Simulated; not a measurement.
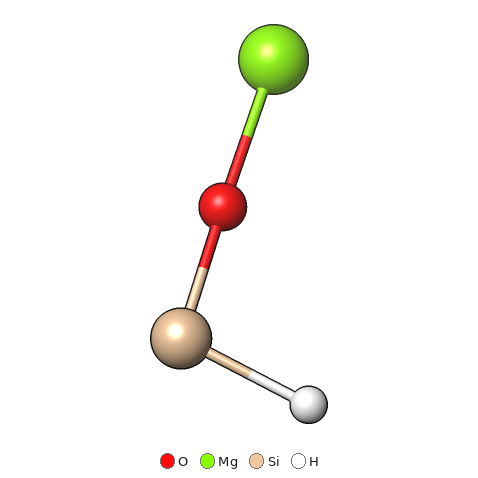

The picture comes from a calculation with the program.

The picture shows a molecular structure as a ball-and-stick model.

State: neutral, doublet.

> Give the formula.

HMgOSi, 4 atoms: 1 hydrogen, 1 magnesium, 1 oxygen and 1 silicon.

> Count the bonded pairs by element.

1 Mg–O, 1 O–Si, 1 Si–H. Sticks follow a distance rule.

Cost: the PBE0-D4/def2-TZVP relaxation behind this (4 atoms in its input) needed 37 s of wall time on 2 threads of Intel Xeon Platinum 8488C. The host was shared with other jobs. The program was a development build.
